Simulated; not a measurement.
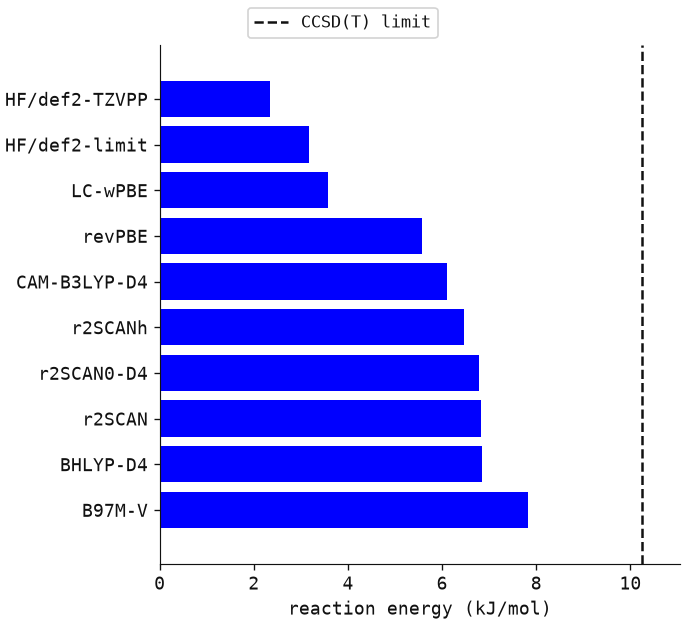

Electronic reaction energy of CH₅O₃Sc (C[O][Sc]([OH])[OH]) + H₂O (O) → ScH₃O₃ ([OH][Sc]([OH])[OH]) + CH₄O (CO) (SMILES in brackets) at several levels (functionals in def2-TZVPP unless a basis is named), isolated molecules at PBE0-D4 triple-zeta geometries, minima by their frequencies, no zero-point or thermal terms. The line is frozen-core CCSD(T) at the basis limit (MP2 extrapolated from triple and quadruple zeta, plus CCSD(T) less MP2 in a smaller set). No dispersion term is added to LC-wPBE, revPBE, r2SCANh and r2SCAN.

What range do the values span, the line included?

From 2.3 kJ/mol (HF/def2-TZVPP) to 10.2 kJ/mol (CCSD(T) limit).

What do zero-point energy and temperature add?

Zero-point change 3.2 kJ/mol; at 298.15 K and 1 bar the CCSD(T) limit plus thermal terms gives an enthalpy of reaction of 10.4 and a free energy of 15.7 kJ/mol (harmonic PBE0-D4 modes, ideal gas).

Note: no scalar relativity up to krypton; outer-core shells are correlated without core-valence functions, which makes the correlated values less sure; one conformer of each flexible molecule.
